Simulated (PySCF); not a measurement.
**C₆H₁₄O (di-n-propyl ether): density, localisation and related maps**

```yaml
atoms:
  - { symbol: C, position_ang: [3.4989, 0.3195, -0.1603] }
  - { symbol: C, position_ang: [2.0253, 0.2783, 0.2082] }
  - { symbol: C, position_ang: [1.1475, -0.1951, -0.9299] }
  - { symbol: O, position_ang: [-0.1826, -0.2170, -0.5091] }
  - { symbol: C, position_ang: [-1.0865, -0.6340, -1.4905] }
  - { symbol: C, position_ang: [-2.4895, -0.6071, -0.9214] }
  - { symbol: C, position_ang: [-2.9270, 0.7771, -0.4712] }
  - { symbol: H, position_ang: [3.8668, -0.6727, -0.4696] }
  - { symbol: H, position_ang: [4.1147, 0.6491, 0.6896] }
  - { symbol: H, position_ang: [3.6868, 1.0153, -0.9943] }
  - { symbol: H, position_ang: [1.8590, -0.3888, 1.0696] }
  - { symbol: H, position_ang: [1.6759, 1.2764, 0.5206] }
  - { symbol: H, position_ang: [1.4674, -1.2063, -1.2616] }
  - { symbol: H, position_ang: [1.2680, 0.4729, -1.8099] }
  - { symbol: H, position_ang: [-1.0216, 0.0294, -2.3800] }
  - { symbol: H, position_ang: [-0.8340, -1.6568, -1.8394] }
  - { symbol: H, position_ang: [-3.1784, -1.0023, -1.6868] }
  - { symbol: H, position_ang: [-2.5290, -1.3096, -0.0720] }
  - { symbol: H, position_ang: [-3.9351, 0.7573, -0.0302] }
  - { symbol: H, position_ang: [-2.2298, 1.1739, 0.2809] }
  - { symbol: H, position_ang: [-2.9439, 1.4844, -1.3166] }
```

Geometry: PBE0-D3(BJ)/def2-SVP.

Computed with WP04/pcSseg-1, SCF density, in a chloroform solvent model, non-relativistic (PySCF 2.14.0).

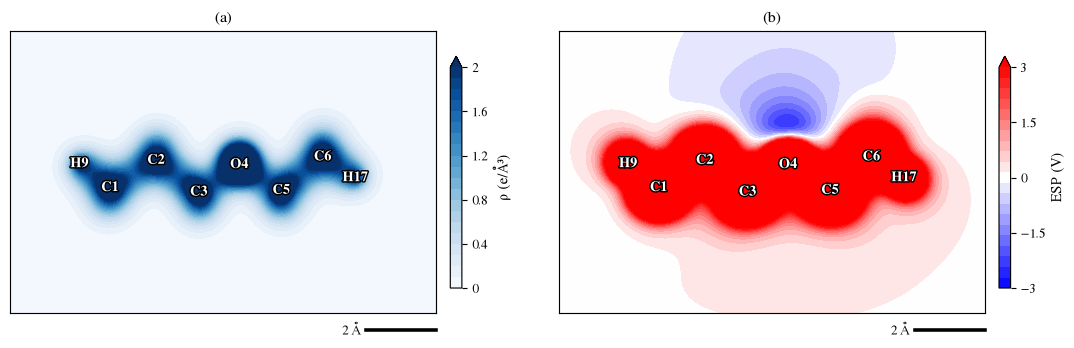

Figure 1. (a) total electron density; (b) molecular electrostatic potential on the plane of atoms C3, O4 and C5.

What does the map show?

The plane passes through C, O and H nuclei.
C–O (1.40 Å): ρ is about 2.1 e/Å³ halfway, with its minimum of 1.8 e/Å³ about 0.5 Å from C.
C–C (1.51 Å): the density is about 1.7 e/Å³ at the midpoint.
C–H (1.10 Å): ρ at the midpoint is about 2 e/Å³.
Outside the dense part of the molecule the potential is most negative (−2.4 V) near O4.

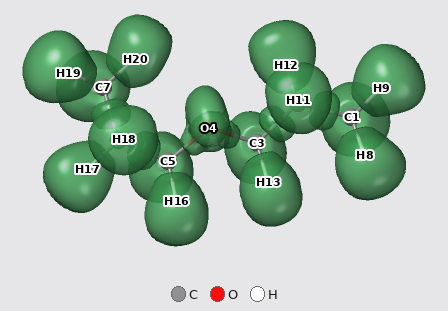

Figure 2. Isosurface of the ELF at 0.75 (green), seen across its widest extent. Core shells and regions of very low density are left out.

Where are the electrons localised?

The surface consists of four regions between bonded C–C atoms (shared pairs), 14 regions around hydrogen nuclei and one region on O in which the atom's valence shell and bonds are merged. Along the contacts the grid gives the following. C–O (1.40 Å): the ELF peaks at about 0.90 between the atoms, as expected for a shared but strongly polarised pair. C–C (1.51 Å): the ELF peaks at about 0.95 between the atoms; a shared electron pair.

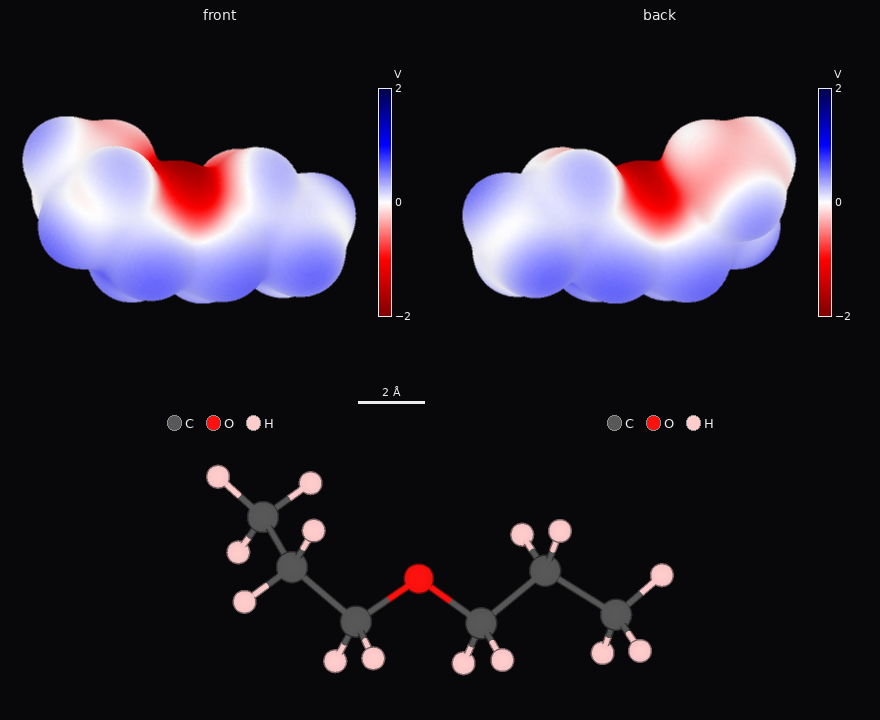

Figure 3. The molecular electrostatic potential painted on the density surface at 0.002 e/bohr³, seen from the front and from behind; red is negative and blue positive. The bare structure is drawn below in the same view.

Which sites attract a positive test charge, and which a negative one?

A positive charge is drawn to the negative regions and a negative charge to the positive ones. The most negative region (about −1.7 V, or −39 kcal/mol for a unit charge) lies over O4, the most positive (about +0.6 V, or +14 kcal/mol for a unit charge) over the C and H atoms. O4 is the likeliest acceptor of a hydrogen bond.

How polar is the molecule by this calculation?

Its dipole moment is 1.40 D.

Timing: the WP04/pcSseg-1 NMR shielding run behind this (21 atoms in its input) took 35 s on one thread of Arm Neoverse V1, with a peak memory of 1.1 GiB. The host was shared with other jobs.
